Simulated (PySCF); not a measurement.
# GaCl: frequency calculation

GaCl, computed with PBE0-D3(BJ)/def2-TZVPD harmonic vibrations by differences of gradients, gas phase (PySCF 2.14.0).

The geometry comes from this level: PBE0-D3(BJ)/def2-TZVPD.

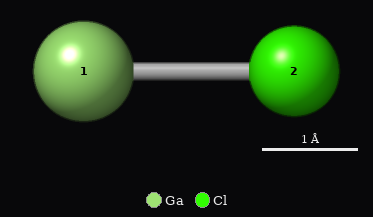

*The input geometry (ball-and-stick view, seen on its broad side; atoms are numbered from 1 in the order of the input). Sticks mark near contacts.*

Bond lengths as drawn: Cl–Ga 2.22 Å.

### Key numbers

- outcome: converged
- total energy: −2384.729759 hartree
- hardware: 1 CPU thread, shared host
- wall time: 53 s
- peak memory: 0.44 GiB

### The input
```
{"job": {"kind": "irdft", "xc": "PBE0", "basis": "def2-TZVPD", "disp": "d3bj", "grid": 3}, "charge": 0, "multiplicity": 1, "parts": [{"atoms": "0-0", "charge": 1, "multiplicity": 1}, {"atoms": "1-1", "charge": -1, "multiplicity": 1}]}
Ga    -0.161402     0.085558    -0.025835
Cl    -2.029718     1.238717    -0.337357
```

The first line tells a small driver script what to run in PySCF; the rest is the geometry in Å.

Launched with:
```bash
OMP_NUM_THREADS=1 python <driver script> task.json out
```

### Log
```
coarse grid: 13736 points
cycle   1  E = -2384.6643061189  dE = -4.870e-01  |g| = 6.920e-01  |ddm| = 1.022e+00
cycle   2  E = -2384.5611504607  dE =  1.032e-01  |g| = 1.045e+00  |ddm| = 1.129e+00
cycle   3  E = -2384.7285119322  dE = -1.674e-01  |g| = 7.704e-02  |ddm| = 7.128e-01
cycle   4  E = -2384.7296093517  dE = -1.097e-03  |g| = 2.938e-02  |ddm| = 8.425e-02
cycle   5  E = -2384.7298321795  dE = -2.228e-04  |g| = 1.852e-03  |ddm| = 2.627e-02
cycle   6  E = -2384.7298328478  dE = -6.683e-07  |g| = 1.026e-03  |ddm| = 3.214e-03
final grid: 39784 points
cycle   7  E = -2384.7297585274  dE = -2.365e-08  |g| = 1.069e-03  |ddm| = 1.559e-03
cycle   8  E = -2384.7297584640  dE =  6.341e-08  |g| = 1.334e-03  |ddm| = 1.510e-03
cycle   9  E = -2384.7297587692  dE = -3.052e-07  |g| = 1.689e-04  |ddm| = 8.135e-04
cycle  10  E = -2384.7297587734  dE = -4.259e-09  |g| = 3.664e-06  |ddm| = 1.084e-04
cycle  11  E = -2384.7297587734  dE = -2.092e-11  |g| = 1.113e-06  |ddm| = 7.181e-06
```

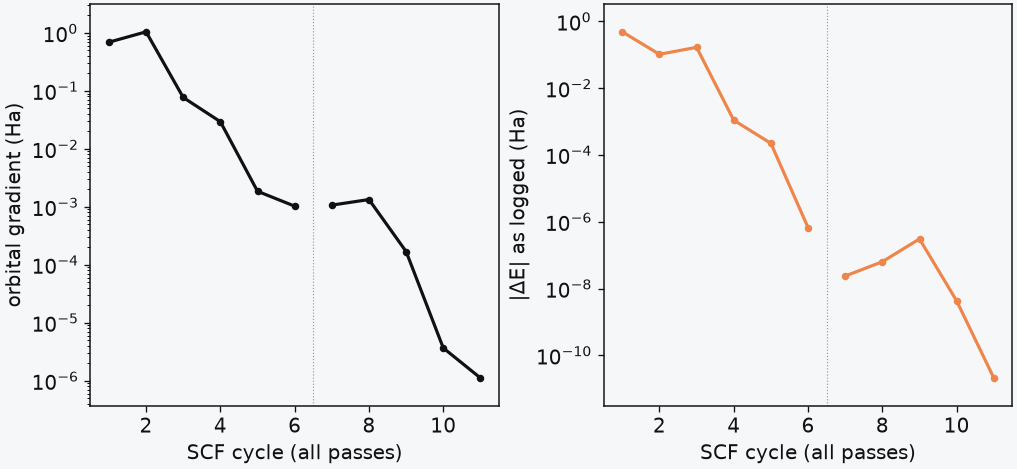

*Convergence of the self-consistent field: orbital gradient and size of the energy change against the SCF cycle. The dotted line marks the change from a coarse to the final integration grid.*

The first 6 cycles use a coarse grid, the final grid takes over at cycle 7, and the field converges after 11 cycles in all.

```
converged SCF energy = -2384.7297587734

mode    cm-1     km/mol
  1     363.5     97.21
```

Hardware: one thread of Arm Neoverse N1. The machine was shared with other jobs.
